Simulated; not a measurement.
# H$_{2}$OSi: what the fields show

Input

```
crystal:
  periodic: [false, false, false]
  atoms:
    - symbol: O
      position_ang: [-1.525064, -1.265350, 2.510656]
    - symbol: Si
      position_ang: [-1.148745, -1.385299, 1.047282]
    - symbol: H
      position_ang: [-0.510447, -2.585572, 0.448419]
    - symbol: H
      position_ang: [-1.373898, -0.316508, 0.040451]
basis:
  gaussian:
    orbitals: def2-TZVPD
hamiltonian:
  xc: {name: PBE0}
output:
  forces: true
  orbitals: {seedname: orbitals}
```

Run with:

```sh
dft run input.yaml --threads 1 --pin off --max-ram 2610MiB --events-out events.jsonl --progress --plain --runs-dir runs
```

Geometry: PBE0-D4/def2-TZVP.

Theory: isolated molecule in a Gaussian basis; Kohn-Sham density functional theory, functional PBE0.

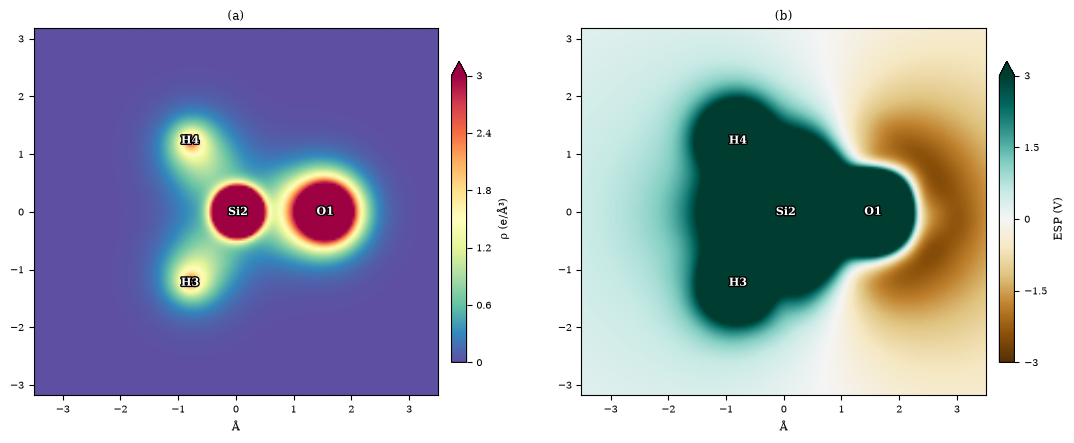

Figure 1. (a) electron density; (b) electrostatic potential on the molecular plane.

**Describe what can be read from this map.**

- The plane passes through O, Si and H nuclei.
- Si–O (1.52 Å): ρ is about 1.6 e/Å³ halfway.
- Si–H (1.49 Å): ρ at the midpoint is about 0.83 e/Å³.
- In this plane, outside the dense part of the molecule, the potential is most negative (−2.5 V) near O1.

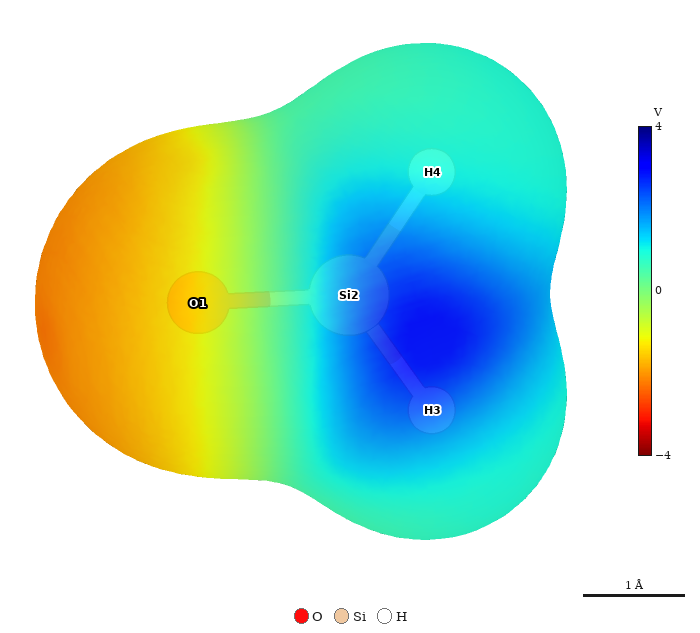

Figure 2. The molecular electrostatic potential painted on the density surface at 0.002 e/bohr³, seen at a tilt; the colour scale runs from red (negative) to blue (positive).

**Describe the electrostatic potential map.**

The most negative region (about −2.2 V) lies over O1, the most positive (about +3.1 V) over Si2. O1 is a likely acceptor of a hydrogen bond.

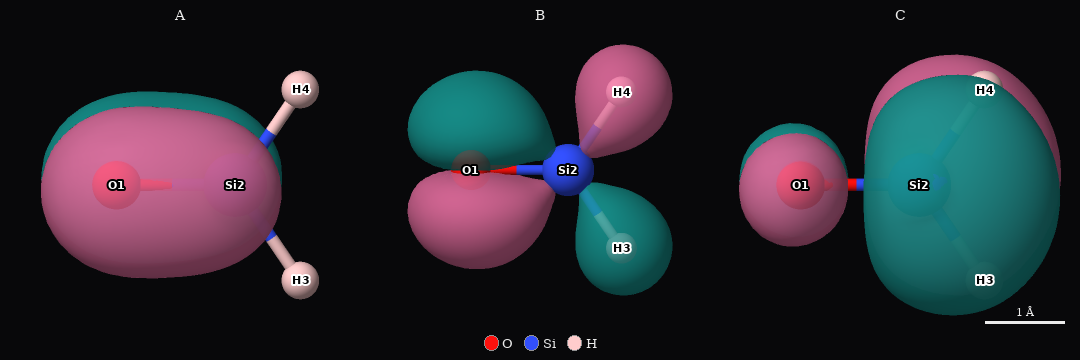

Figure 3. Three frontier orbitals at ±0.1 Å⁻³ᐟ² (teal and pink are the two phases), in no order.

**Order the three orbitals by energy and name them.**

A is the HOMO−1 (−9.20 eV). Its weight (Hirshfeld) is mainly on O1 (about 70 %) and Si2 (about 30 %); it changes sign across the molecular plane (π type); π-bonding across O1–Si2. B is the HOMO (−8.32 eV). It lies mainly on O1 (about 70 %), H3 (about 5 %) and H4 (about 5 %); it is symmetric in the molecular plane (an in-plane orbital: σ, lone-pair or in-plane π type); largely a lone pair of O1. C is the LUMO (−2.31 eV). It lies mainly on Si2 (about 70 %), O1 (about 15 %), H3 (about 5 %) and H4 (about 5 %); it changes sign across the molecular plane (π type).

**What is the HOMO–LUMO gap?**

6.01 eV between the orbital energies.

The run behind this (4 atoms in its input) took 1.2 s of wall time on one thread of Intel Xeon 6975P-C (Granite Rapids). The host was shared, and the program was a development build.
